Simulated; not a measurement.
# Si2O3: the cost of one run

Method: DFT PBE+D3(BJ), scalar-relativistic, plane waves, PAW.

4 further runs of the same task are left out: 2 that didn't finish, 2 set aside as unsound or not needed. Runs told in other sessions of the task aren't counted.

## (1) The structure to begin with

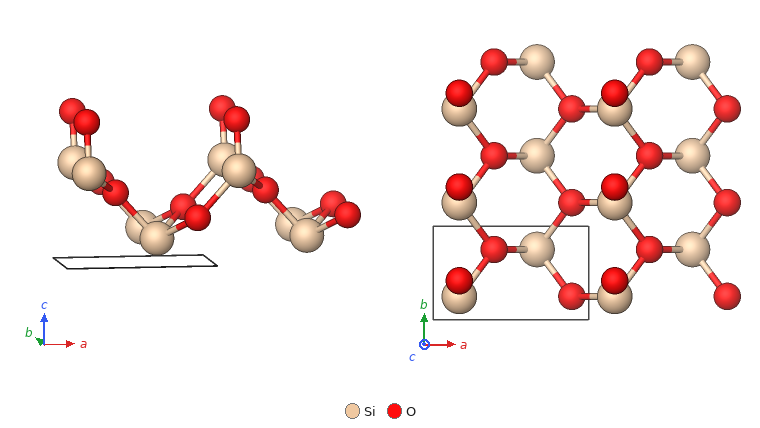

The starting structure, seen from the side (left, normal up) and from above (right) (silicon light orange, oxygen red; 2×3 surface cells (two deep in side views), with atoms on the cell's edges repeated; the outline under the slab is one cell, and the vacuum is left out).

As a file:

```xyz
5
Lattice="4.4348 0.0000 0.0000 0.0000 2.6747 0.0000 0.0000 0.0000 17.6072" Properties=species:S:1:pos:R:3 pbc="T T T"
Si    0.7450    0.6687    6.1072
Si    2.9624    2.0061    4.0000
O     1.7385    2.0061    5.3611
O     3.9559    0.6687    4.7461
O     0.7450    1.1145    7.5597
```

This is the geometry of the first run shown, built on a cell relaxed beforehand with the same method.

## (2) Plan of the line

Atoms count from 1 in the order of the input.

O is moved over the surface cell; relaxed at each place: the height of the adsorbate's atoms; substrate rigid; the origin of the map has the adsorbate above Si1.

- position of O5 along the first surface vector, from above Si1: 6 values from 0.000 to 0.833, periodic
- position of O5 along the second surface vector, from above Si1: 6 values from 0.000 to 0.833, periodic

Relaxed at each point: the height of the adsorbate's atoms; substrate rigid. Points are written as (first, second).

The two vectors of the plane (Å): (4.435, 0.000, 0.000); (0.000, 2.675, 0.000).

## (3) The run at (0/6, 1/6) of the map's two axes

Contents of input.yaml:

```yaml
crystal:
  lattice:
    - [4.4348229101, 0.0, 0.0]
    - [0.0, 2.6747402367, 0.0]
    - [0.0, 0.0, 17.6071906016]
  atoms:
    - { symbol: Si, position: [0.167983186, 0.25, 0.3468577549] }
    - { symbol: Si, position: [0.667983186, 0.75, 0.2271799114] }
    - { symbol: O, position: [0.392016814, 0.75, 0.304483056] }
    - { symbol: O, position: [0.892016814, 0.25, 0.2695546102] }
    - { symbol: O, position: [0.167983186, 0.4166666667, 0.4293544394], spin: 2.0 }
basis:
  ecutwfc: 420
kpoints:
  mp_grid: { grid: [6, 10, 1] }
hamiltonian:
  xc: pbe
  pseudopotentials: { kind: paw, paw: { folder: soft_1 } }
  dispersion: d3bj
scf:
  occupations: { method: gaussian, width: 0.05 }
output:
  forces: true
  eigenvalues: true
  populations: true
  write_density: true
  write_potential: true
  elf: true
  volumetric_format: npy
magnetization:
  spin_polarized: true
relax:
  adjacent_minimum: "off"
  f_tol: 0.025
  max_steps: 16
  constraints: [{ sites: [0, 1, 2, 3] }, { sites: [4], fix: xy }]
efield:
  axis: 3
  dipole_correction: true
  ramp_width: 0.04
```

The run is started by

```sh
$ dft run input.yaml --threads 1 --pin off --max-ram 3072MiB --backend cpu --events-out ev --progress --plain --runs-dir out
```

What time and memory should one allow on 1 thread of Arm Neoverse V1, shared host?

About 2.8 min, with a peak of 0.51 GiB.
